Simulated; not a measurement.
# Os(0001) / 3 × (3 Re(0001), 3 Os(0001)) / Os(0001): do interface resistances add?, part 2 of 2

Do coherent reflections add up in Os(0001) / 3 × (3 Re(0001), 3 Os(0001)) / Os(0001)?

unnamed code; plane-wave DFT, PBE, PAW files; ballistic transport by layer matching (Landauer), zero bias.

So far. Step 2 (With 3 films): The lead's potential steps by 26 meV from period to period, which the log calls too much for a lead. The program estimates the junction's conductance to 5.5 % from the k-mesh, 0.6 % from the leads' distance from neutral and 98 % from their steps; more lead layers would test the latter. Step 3 (With 4 films, bilayers 4): The conductance of the junction is 8.3e14 S/m², 2.2 % under the 8.5e14 S/m² of the last finished run, within the error estimates, leads' steps apart, of 43 and 5.7 %.

### 4. With 5 films, bilayers 5

The stack now holds 5 films; the k-mesh follows the cell, and the energies span -0.27 to 0.27 eV.

System of this step: Os(0001) / 5 × (3 Re(0001), 3 Os(0001)) / Os(0001). The cell holds 36 atoms: 21 Os and 15 Re. Its edges and angles: a = 2.734 Å, b = 2.734 Å, c = 79.450 Å, α = 90.0°, β = 90.0°, γ = 120.0°. It derives from Os and Re. Regions: lead, 9 atoms (9 Os); films, 27 atoms (15 Re and 12 Os). The structure is stacked along c, and the current runs across the ab planes.

File input.yaml:

```yaml
crystal:
  lattice:
    - [2.7341, 0.0, 0.0]
    - [-1.36705, 2.3678000565, 0.0]
    - [0.0, 0.0, 79.44959057]
  atoms:
    - { symbol: Os, position: [0.3333333333, 0.6666666667, 0.0135925811] }
    - { symbol: Os, position: [0.6666666667, 0.3333333333, 0.0407777432] }
    - { symbol: Os, position: [0.3333333333, 0.6666666667, 0.0679629053] }
    - { symbol: Os, position: [0.6666666667, 0.3333333333, 0.0951480674] }
    - { symbol: Re, position: [0.3333333333, 0.6666666667, 0.1230443683] }
    - { symbol: Re, position: [0.6666666667, 0.3333333333, 0.151651808] }
    - { symbol: Re, position: [0.3333333333, 0.6666666667, 0.1802592477] }
    - { symbol: Os, position: [0.6666666667, 0.3333333333, 0.2081555486] }
    - { symbol: Os, position: [0.3333333333, 0.6666666667, 0.2353407108] }
    - { symbol: Os, position: [0.6666666667, 0.3333333333, 0.2625258729] }
    - { symbol: Re, position: [0.3333333333, 0.6666666667, 0.2904221738] }
    - { symbol: Re, position: [0.6666666667, 0.3333333333, 0.3190296135] }
    - { symbol: Re, position: [0.3333333333, 0.6666666667, 0.3476370532] }
    - { symbol: Os, position: [0.6666666667, 0.3333333333, 0.3755333541] }
    - { symbol: Os, position: [0.3333333333, 0.6666666667, 0.4027185162] }
    - { symbol: Os, position: [0.6666666667, 0.3333333333, 0.4299036783] }
    - { symbol: Re, position: [0.3333333333, 0.6666666667, 0.4577999792] }
    - { symbol: Re, position: [0.6666666667, 0.3333333333, 0.4864074189] }
    - { symbol: Re, position: [0.3333333333, 0.6666666667, 0.5150148586] }
    - { symbol: Os, position: [0.6666666667, 0.3333333333, 0.5429111595] }
    - { symbol: Os, position: [0.3333333333, 0.6666666667, 0.5700963217] }
    - { symbol: Os, position: [0.6666666667, 0.3333333333, 0.5972814838] }
    - { symbol: Re, position: [0.3333333333, 0.6666666667, 0.6251777847] }
    - { symbol: Re, position: [0.6666666667, 0.3333333333, 0.6537852244] }
    - { symbol: Re, position: [0.3333333333, 0.6666666667, 0.6823926641] }
    - { symbol: Os, position: [0.6666666667, 0.3333333333, 0.710288965] }
    - { symbol: Os, position: [0.3333333333, 0.6666666667, 0.7374741271] }
    - { symbol: Os, position: [0.6666666667, 0.3333333333, 0.7646592892] }
    - { symbol: Re, position: [0.3333333333, 0.6666666667, 0.7925555902] }
    - { symbol: Re, position: [0.6666666667, 0.3333333333, 0.8211630299] }
    - { symbol: Re, position: [0.3333333333, 0.6666666667, 0.8497704696] }
    - { symbol: Os, position: [0.6666666667, 0.3333333333, 0.8776667705] }
    - { symbol: Os, position: [0.3333333333, 0.6666666667, 0.9048519326] }
    - { symbol: Os, position: [0.6666666667, 0.3333333333, 0.9320370947] }
    - { symbol: Os, position: [0.3333333333, 0.6666666667, 0.9592222568] }
    - { symbol: Os, position: [0.6666666667, 0.3333333333, 0.9864074189] }
kpoints:
  mp_grid: { grid: [16, 16, 1] }
hamiltonian:
  xc: pbe
scf:
  occupations: { method: fermi_dirac, width: 0.1 }
output:
  transmission:
    leads: [[0, 2]]
    kmesh: [30, 30]
    e_range: [-0.27, 0.27]
    de: 0.036
  write_potential: true
  write_density: true
  volumetric_format: npy
```

Command:

```
$ dft run input.yaml --threads 4 --pin off --max-ram 8192MiB --backend cpu --events-out ev --progress --plain --runs-dir out
```

Numbers of over 12 decimals in the logs are rounded to 6 here.

Output:

```text
[...]
Crystal: 36 atoms, lattice volume = 514.341 Å³
Basis set: ecut = 420 eV, 10099 PW (Γ)
Bands: 337, of which v1, the nominal top of the filled ones, is band 281 counted from 1 (280 counted from 0)
Symmetry: 12 space group operations
[...]
k-points: 30 of 256 (time reversal used)
[...]
--- Transmission ---
  basis      : 55 plane waves across, 137 finite elements along
  points     : 91, standing for a mesh of 30 x 30
[...]
filled         : 8.1 meV under the level at which it is neutral
    channels       : 1.207778e0 a spin
[...]
slowest decay  : 0.1178 /Å at (0.2333, 0.2000)
  junction   : crystal 0 to crystal 0, -0.70 to 74.43 Å
    transmission   : 7.143973e-1 a spin
[...]
resistance     : 5.3415e-4 Ω µm² beyond half of each lead's own
[key lines of the parts left out:]
SCF converged after 10 iterations
Free energy (F): -402097.478052 eV
Fermi energy:    25.172517 eV
```

The job ended after 8.6 min (4 threads of Arm Neoverse V1, shared host; peak memory 5.5 GiB; 32 min of CPU time).

This step gave:

```yaml
free_energy: -402097.4781 eV
energy_at_zero_smearing: -402097.0711 eV
fermi_energy: 25.17 eV
step_of_the_lead_s_potential: 26.1 meV
conductance_of_the_junction: 8.14e14 S/m²
junction_conductance_per_cell: 0.6798 G₀
estimated_errors_of_the_junction_s_conductance: 0.9, 0.8, 6.1, 24.9, 1.1 % (energy step, band edges, k-mesh, leads' steps, distance from neutral)
area_resistance_that_the_stack_adds_contact_term_taken_off_spin_by_spin: 0.5341 fΩ m²
```

Per spin. Table of transmission, zone mean by energy, zero at the Fermi level:

| energy (eV) | transmission, zone mean |
| --- | --- |
| -0.270 | 0.679 |
| -0.234 | 0.686 |
| -0.198 | 0.662 |
| -0.162 | 0.656 |
| -0.126 | 0.680 |
| -0.090 | 0.635 |
| -0.054 | 0.625 |
| -0.018 | 0.639 |
| 0.018 | 0.714 |
| 0.054 | 0.757 |
| 0.090 | 0.724 |
| 0.126 | 0.739 |
| 0.162 | 0.790 |
| 0.198 | 0.766 |
| 0.234 | 0.746 |
| 0.270 | 0.751 |

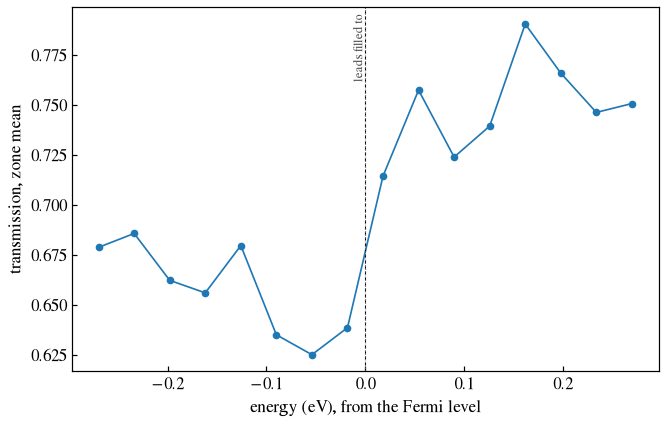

Transmission, zone mean against energy.

The conductance of the junction is 8.1e14 S/m², 2.2 % under the 8.3e14 S/m² of the last finished run, within the error estimates, leads' steps apart, of 5.7 and 6.1 %. The estimate from the leads' steps, 25 %, is larger still.

### 5. The ladder

Times are for 4 threads of Arm Neoverse V1, shared host. The runs compared:

| no. | bilayers | area resistance that the stack adds (contact term taken off, spin by spin) (fΩ m²) | conductance of the junction (S/m²) | time | memory (GiB) |
| --- | --- | --- | --- | --- | --- |
| 1 | 3 | 0.4810 | 8.50e14 | 4.6 min | 2.7 |
| 2 | 4 | 0.5075 | 8.32e14 | 4.8 min | 4.1 |
| 3 | 5 | 0.5341 | 8.14e14 | 8.6 min | 5.5 |

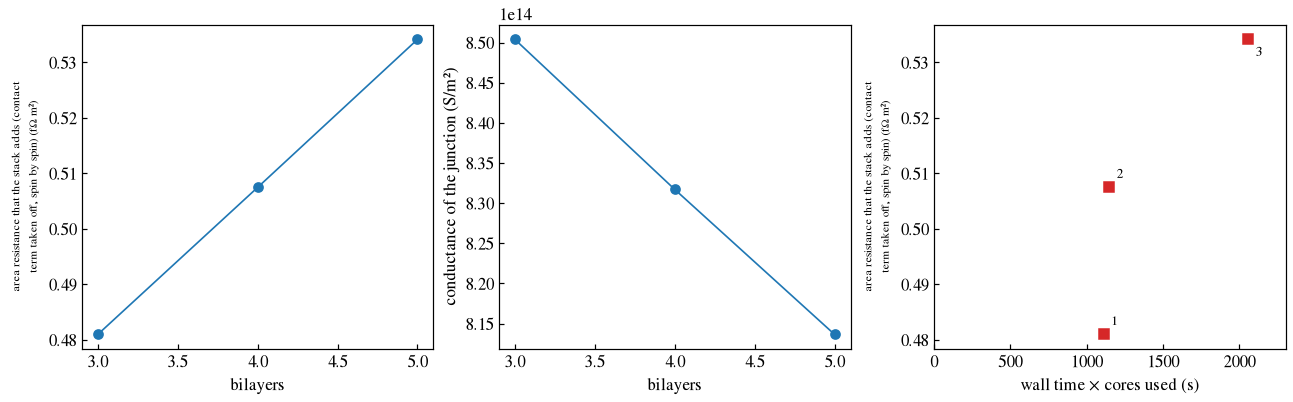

The series as plots; the last panel sets the first result against cost, with the runs numbered as in the table.

### 6. With 4 films

This step: plane-wave DFT, PBE, PAW files; ballistic transport by layer matching (Landauer), zero bias; changed: output.transmission.leads = [[0, 15], [1, 29]], scf.max_iter = 100.

System of this step: Os(0001) / 4 × (3 Re(0001), 3 Os(0001)) / Os(0001). The cell holds 30 atoms: 18 Os and 12 Re. Its edges and angles: a = 2.734 Å, b = 2.734 Å, c = 66.151 Å, α = 90.0°, β = 90.0°, γ = 120.0°. It derives from Os and Re. Regions: lead, 9 atoms (9 Os); films, 21 atoms (12 Re and 9 Os). The structure is stacked along c, and the current runs across the ab planes.

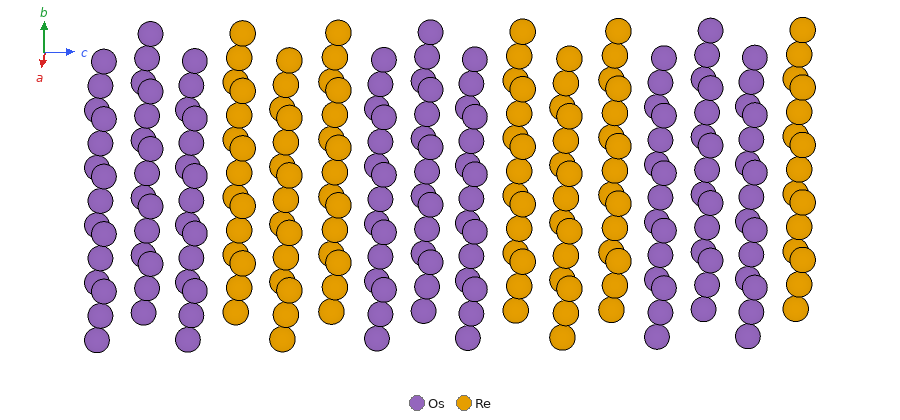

The cell of this step (osmium purple, rhenium orange). Drawn is a stretch of 33 Å of the 66 Å that the cell measures along c, seen along the normal of the bc plane, with neighbouring cells across it.

File input.yaml:

```yaml
crystal:
  lattice:
    - [2.7341, 0.0, 0.0]
    - [-1.36705, 2.3678000565, 0.0]
    - [0.0, 0.0, 66.151492456]
  atoms:
    - { symbol: Os, position: [0.3333333333, 0.6666666667, 0.0163250285] }
    - { symbol: Os, position: [0.6666666667, 0.3333333333, 0.0489750855] }
    - { symbol: Os, position: [0.3333333333, 0.6666666667, 0.0816251425] }
    - { symbol: Os, position: [0.6666666667, 0.3333333333, 0.1142751995] }
    - { symbol: Re, position: [0.3333333333, 0.6666666667, 0.1477793519] }
    - { symbol: Re, position: [0.6666666667, 0.3333333333, 0.1821375998] }
    - { symbol: Re, position: [0.3333333333, 0.6666666667, 0.2164958476] }
    - { symbol: Os, position: [0.6666666667, 0.3333333333, 0.25] }
    - { symbol: Os, position: [0.3333333333, 0.6666666667, 0.282650057] }
    - { symbol: Os, position: [0.6666666667, 0.3333333333, 0.315300114] }
    - { symbol: Re, position: [0.3333333333, 0.6666666667, 0.3488042664] }
    - { symbol: Re, position: [0.6666666667, 0.3333333333, 0.3831625143] }
    - { symbol: Re, position: [0.3333333333, 0.6666666667, 0.4175207621] }
    - { symbol: Os, position: [0.6666666667, 0.3333333333, 0.4510249145] }
    - { symbol: Os, position: [0.3333333333, 0.6666666667, 0.4836749715] }
    - { symbol: Os, position: [0.6666666667, 0.3333333333, 0.5163250285] }
    - { symbol: Re, position: [0.3333333333, 0.6666666667, 0.5498291809] }
    - { symbol: Re, position: [0.6666666667, 0.3333333333, 0.5841874287] }
    - { symbol: Re, position: [0.3333333333, 0.6666666667, 0.6185456766] }
    - { symbol: Os, position: [0.6666666667, 0.3333333333, 0.652049829] }
    - { symbol: Os, position: [0.3333333333, 0.6666666667, 0.684699886] }
    - { symbol: Os, position: [0.6666666667, 0.3333333333, 0.717349943] }
    - { symbol: Re, position: [0.3333333333, 0.6666666667, 0.7508540954] }
    - { symbol: Re, position: [0.6666666667, 0.3333333333, 0.7852123432] }
    - { symbol: Re, position: [0.3333333333, 0.6666666667, 0.819570591] }
    - { symbol: Os, position: [0.6666666667, 0.3333333333, 0.8530747435] }
    - { symbol: Os, position: [0.3333333333, 0.6666666667, 0.8857248005] }
    - { symbol: Os, position: [0.6666666667, 0.3333333333, 0.9183748575] }
    - { symbol: Os, position: [0.3333333333, 0.6666666667, 0.9510249145] }
    - { symbol: Os, position: [0.6666666667, 0.3333333333, 0.9836749715] }
kpoints:
  mp_grid: { grid: [16, 16, 1] }
hamiltonian:
  xc: pbe
scf:
  occupations: { method: fermi_dirac, width: 0.1 }
  max_iter: 100
output:
  transmission:
    leads: [[0, 15], [1, 29]]
    kmesh: [30, 30]
    e_range: [-0.27, 0.27]
    de: 0.036
  write_potential: true
  write_density: true
  volumetric_format: npy
```

Output:

```text
Error: inconsistent input (output.transmission.leads, crystal): the cell holds no crystal of the step of the lead [0, 15]: under three periods repeat by it, and the next like atoms stand elsewhere in their layer. Name a step by which the layers repeat.
List the leads and leave barriers out. Name each by two sites of one ion a step apart, counted from 0. A search, which can't tell a lead from a barrier or a film with its gap, finds:
  [28, 0]  Os2, period 4.3197 Å from a height of 61.13 Å
  [11, 17]  Re3Os3, period 13.2981 Å from a height of 23.51 Å
```

It took 0.06 s on 4 threads; peak memory 0.096 GiB.

The input was rejected at the start.

The program's message: “Error: inconsistent input (output.transmission.leads, crystal): the cell holds no crystal of the step of the lead [0, 15]: under three periods repeat by it, and the next like atoms stand elsewhere in …”

The change that led to it: output.transmission.leads = [[0, 15], [1, 29]].

### 7. Outcome

| Quantity | Value |
| --- | --- |
| area resistance, 3 films | 0.481 fΩ m² |
| area resistance, 4 films | 0.507 fΩ m² |
| area resistance, 5 films | 0.534 fΩ m² |

In words: The stack adds 0.48 fΩ m² with 3 films and 0.53 fΩ m² with 5. From 4 films on no step exceeds the two runs' error estimates together, so further interfaces add little that these runs resolve. Atoms sit on ideal sites and aren't relaxed. Spin-orbit coupling is left out, which matters for Os and Re. A lead's potential steps by up to 26 meV from period to period, which the log calls too much, so longer leads could move the result. The program's error estimates for the conductances, leads' steps apart, run from 5.7 to 43 %. The program's estimate of the error from the leads' steps alone runs to 98 %. Re(0001) is compressed by 0.97 % in plane to fit Os(0001), at its own atomic volume.

[Logs are printed without paths, hosts, clocks, repeated set-up lines and the standing remarks that a program may print on its own settings, such as how far it seeks lower states.]

[Hosts, paths, dates, database ids (printed as entryN), source tags and the programs' standing remarks are cut or masked in the printed files.]
